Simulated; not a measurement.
# A thicker film of GaP (110) from five thinner ones

In a field along its normal an insulating film takes a dipole p. Written as a length, p/(ε₀AE), it should grow by 1 − 1/ε for each ångström added.

**Method.** Plane waves with PAW datasets (the program's set soft_2), PBEsol; zincblende films relaxed at a bulk in-plane lattice constant near the measured one, then held in weak fields of both signs with a dipole correction (A is the cell's area, E the outer field).

| run | distance between the outer atoms (Å) | p/(ε₀AE) (Å) |
| --- | --- | --- |
| 5 units | 8.082 | 9.413 |
| 6 units | 10.017 | 11.179 |
| 8 units | 13.854 | 14.654 |
| 9 units | 15.772 | 16.388 |
| 12 units | 21.535 | 21.611 |
| 16 units | 29.217 | ? |

**Question.** What value belongs in the row marked “?”, and how far can the other rows tell?

A least-squares line through the 5 rows shown has slope 0.9064 and intercept 2.0935; no row lies more than 0.006 Å off it. That slope means ε = 1/(1 − 0.9064) = 10.68. At 29.217 it gives 0.9064 × 29.217 + 2.0935 = 28.576 Å, beyond the rows fitted. Rounding and scatter of the rows alone allow about ±0.014 Å there.

The run itself gives 28.570 Å: a miss of −0.006 Å, or 0.0 % of the value. The length is met to within 1 %, though ε is more sensitive than the length: the two thickest films give ε = 10.63.

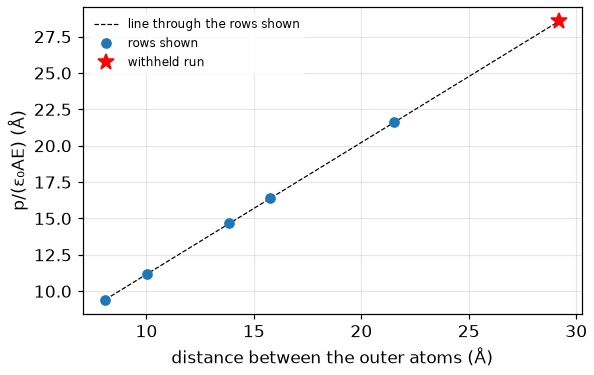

The fit and the withheld run.

Caveats: This is the electronic response alone. A unit is one step of the cut along the normal (a plane, a pair of planes or a cell), and the layers relax along it, away from their bulk spacing where the functional's lattice constant differs from the one held.

Wall times in the study that this comes from, which may hold more runs than are used here (PBEsol, GaP, k-mesh 8×6×1, cutoff 420 eV), all on 16 threads of Arm Neoverse V1, shared host:

| run | atoms | runs | wall time |
| --- | --- | --- | --- |
| relaxation of atoms | 10 | 3 | 15 to 34 s each |
| SCF | 10 | 3 | 8.1 to 8.3 s each |
| relaxation of atoms | 12 | 1 | 43 s |
| SCF | 12 | 3 | 10 to 11 s each |
| relaxation of atoms | 16 | 3 | 36 to 74 s each |
| SCF | 16 | 3 | 17 to 20 s each |
| relaxation of atoms | 18 | 1 | 1.7 min |
| SCF | 18 | 3 | 23 to 25 s each |
| relaxation of atoms | 24 | 3 | 77 s to 2.8 min each |
| SCF | 24 | 3 | 40 to 44 s each |
| relaxation of atoms | 32 | 1 | 5.3 min |
| SCF and DOS | 32 | 1 | 83 s |
| SCF | 32 | 2 | 81 to 82 s each |
